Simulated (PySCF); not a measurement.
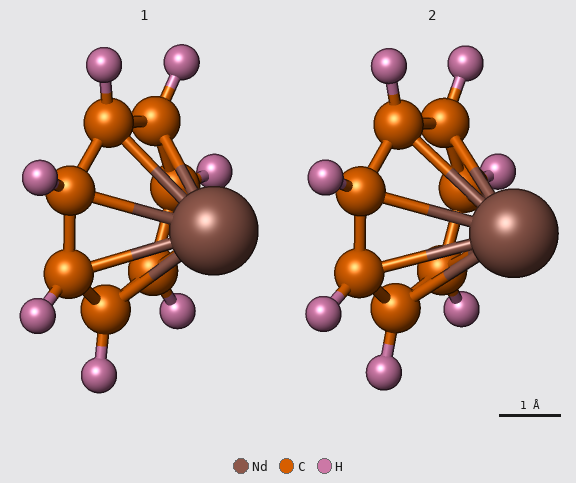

Two geometries of C7H7Nd, drawn at one scale. One is the start of a relaxation, the other its converged end. A ball-and-stick model, seen from a free direction.

Theory: RKS TPSS, Nd lcecp-1-SVP with ECP49, C def2-SVP, H def2-SVP; non-relativistic Hamiltonian with scalar-relativistic core potentials; density fitting in PySCF 2.14.0. Settings: symmetry kept (C7v).

**Which of the two is the end point?**

Structure 1 is the relaxed one. Over 7 geometry steps the energy falls by 0.450 eV. Largest force component: 3 eV/Å at the start, 0.0066 eV/Å at the end. The largest move after the best rigid fit is that of the Nd atom, 0.24 Å. Largest moves by element: Nd 0.24 Å, H 0.07 Å, C 0.04 Å. Among the contacts that change: C–Nd 2.643 → 2.501 Å, C–C 1.414 → 1.439 Å, C–H 1.091 → 1.097 Å.

Time and hardware: the PySCF run behind this (15 atoms in its input) took 86 s (wall time) on 4 threads of Arm Neoverse V1. The host was shared with other jobs.
